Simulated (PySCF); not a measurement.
System: C$_{6}$H$_{17}$GaS.

The calculation's input:

```
{"job": {"kind": "uv", "xc": "PBE0", "basis": "def2-SVPD", "ip": false, "nstates": 15}, "charge": 0, "multiplicity": 1}
Ga    -0.264518     0.064550    -0.411225
S     -0.212247     0.356248     2.266605
H     -0.003078     1.690936     2.232421
H     -1.546914     0.501940     2.416379
C      1.720267     0.030091    -0.617978
C      2.455551    -1.172841    -0.036441
H      2.122541     0.968727    -0.195578
H      1.921454     0.106610    -1.703047
H      3.550048    -1.105821    -0.163660
H      2.266667    -1.289030     1.044143
H      2.135149    -2.113669    -0.511965
C     -1.189742     1.785410    -0.839263
C     -0.377530     3.051788    -0.594398
H     -2.150515     1.825292    -0.294822
H     -1.475391     1.727296    -1.906137
H     -0.920044     3.974154    -0.865427
H     -0.088477     3.162615     0.466386
H      0.563083     3.049917    -1.168617
C     -1.373425    -1.596746    -0.409943
C     -0.951460    -2.716776     0.536736
H     -1.370273    -1.971631    -1.450427
H     -2.421556    -1.305896    -0.217010
H     -1.612742    -3.598350     0.472736
H      0.071807    -3.066163     0.328569
H     -0.958606    -2.394931     1.592573
```

Command:

```sh
OMP_NUM_THREADS=2 python probes_run.py task.json out
```

Geometry: PBE0-D3(BJ)/def2-SVP.

Level of theory: PBE0/def2-SVPD, SCF density, gas phase (PySCF).

Q: Predict the electron density and electron localisation function between the atoms.

A: C–C (1.53 Å): ρ is about 1.6 e/Å³ halfway; the ELF peaks at about 0.95 between the atoms (a shared electron pair).
C–H (1.11 Å): ρ at the midpoint is about 1.8 e/Å³; the ELF climbs to about 1 towards the hydrogen, as it does in any bond to H (a covalent bond by its length).

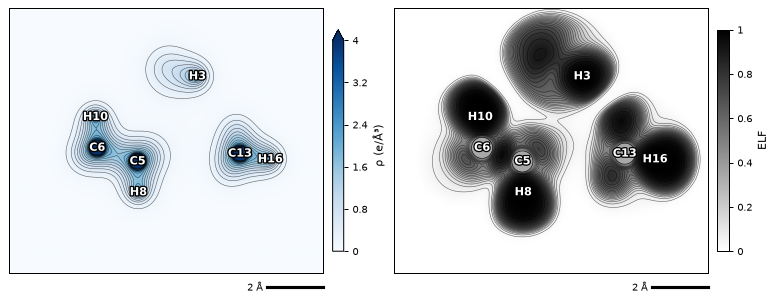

Computed electron density and electron localisation function on the plane of atoms C6, C5 and H8, in this order. Grey discs cover the atomic cores in the ELF map. 

Time and hardware: the TDDFT PBE0/def2-SVPD run behind this (25 atoms in its input) took 60 s (wall time) on 2 threads of Intel Xeon 6975P-C, with a peak memory of 2 GiB. The host was shared, so the time is rough.
